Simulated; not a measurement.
# Au_C in C: formation energy and charge states

Au on a C site (Au_C) in C (Fd3̄m), in a supercell of 128 atoms. The total energies were computed with PBEsol. Formation energies are given with chemical potentials of the pure elements. The solid line is the lowest formation energy, dotted lines continue each charge state, and the slope is the charge.

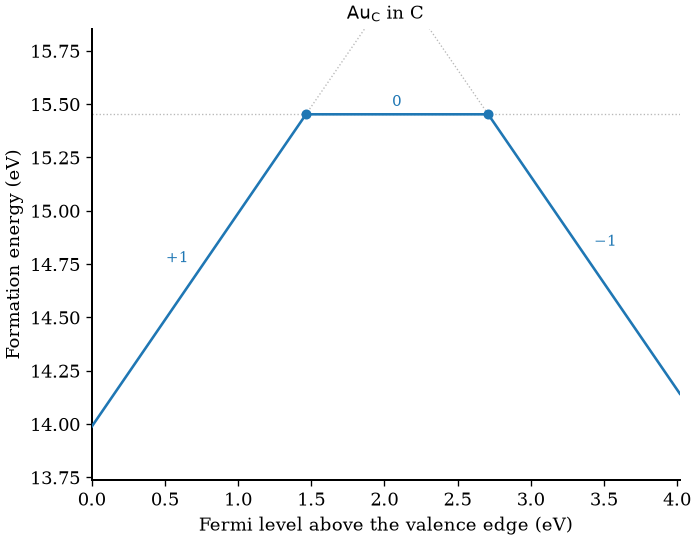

As the Fermi level rises through the gap, the lowest state goes +1 → 0 → −1. The transition levels are ε(+1/0) = 1.46 eV and ε(0/−1) = 2.71 eV, counted from the valence edge.

| charge state | formation energy at the valence edge (eV) | at the conduction edge (eV) |
| --- | --- | --- |
| +1 | 13.99 | 18.01 |
| 0 | 15.45 | 15.45 |
| −1 | 18.16 | 14.14 |

Charge states from +1 to −1 were run. Charged states carry corrections for the periodic images and the potential's zero, of up to 0.79 eV. PBEsol gives a gap of 4.02 eV, probably less than the measured one, and it can misplace deep levels by an eV or more. Au is taken from the pure element. If one of its compounds is more stable under these conditions, the defect costs more, by the same amount in every charge state.

Measured cost of this study's runs, whether or not they are used above, all on 4 threads of Intel Xeon Platinum 8488C (Sapphire Rapids), shared host:

| run | level | formula | atoms | charge | k-mesh | cutoff | runs | wall time |
| --- | --- | --- | --- | --- | --- | --- | --- | --- |
| relaxation of atoms | PBEsol | AuC127 | 128 | -1 | 1×1×1 | 420 eV | 1 | 87 s |
| relaxation of atoms | PBEsol, spin-polarised | AuC127 | 128 | 0 | 1×1×1 | 420 eV | 1 | 4.6 min |
| relaxation of atoms | PBEsol | AuC127 | 128 | +1 | 1×1×1 | 420 eV | 1 | 78 s |
| relaxation of atoms | PBEsol, spin-polarised | AuC127 | 128 | -1 | 1×1×1 | 420 eV | 1 | 2.9 min |
| relaxation of atoms | PBEsol, spin-polarised | AuC127 | 128 | +1 | 1×1×1 | 420 eV | 1 | 3.5 min |
| relaxation of atoms and bands | PBEsol | C | 2 | 0 | 4×4×4 | 420 eV | 1 | 0.49 s |
| SCF, from a saved state | PBEsol | AuC127 | 128 | -1 | 2×2×2 | 420 eV | 1 | 58 s |
| SCF, from a saved state | PBEsol, spin-polarised | AuC127 | 128 | 0 | 2×2×2 | 420 eV | 4 | 2 to 2.9 min each |
| SCF and fields at the nuclei, from a saved state | PBEsol, spin-polarised | AuC127 | 128 | 0 | 2×2×2 | 420 eV | 1 | 2.7 min |
| SCF, from a saved state | PBEsol | AuC127 | 128 | +1 | 2×2×2 | 420 eV | 1 | 56 s |
| SCF and fields at the nuclei, from a saved state | PBEsol, spin-polarised | AuC127 | 128 | -1 | 2×2×2 | 420 eV | 1 | 2.7 min |
| SCF and fields at the nuclei, from a saved state | PBEsol, spin-polarised | AuC127 | 128 | +1 | 2×2×2 | 420 eV | 1 | 2.2 min |
| SCF and bands | PBEsol | C | 2 | 0 | 8×8×8 | 420 eV | 1 | 0.47 s |
| place-levels (post-processing) | PBEsol | AuC127 | 128 | 0 | – | – | 1 | 0.84 s |

Each time is that of one step. Some steps read the files of earlier runs, which need not all be listed here.
